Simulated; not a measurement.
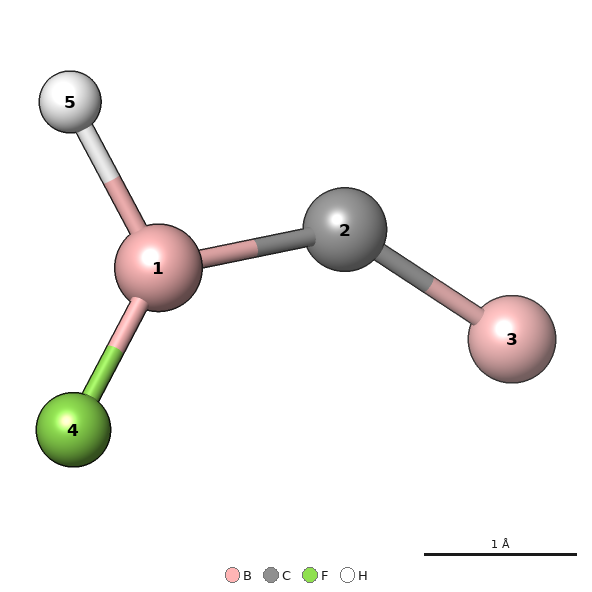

Orthographic view with a scale bar. The geometry was computed by an optimisation with PBE-D4/def2-SVP. No frequency run is at hand to confirm it as a minimum.

Write Cartesian coordinates in Å in the frame of the picture: x to the right, y up, z towards the viewer, origin at the mean of the atomic positions.

```xyz
5
CHB2F
B   -0.49   0.04   0.28
C    0.75   0.29  -0.50
B    1.86  -0.43  -1.01
F   -1.05  -1.03   0.83
H   -1.07   1.14   0.40
```

Run time: the run behind this (5 atoms in its input) needed 14 s on 2 threads of Arm Neoverse V1. The host was shared with other jobs. The program was a development build.
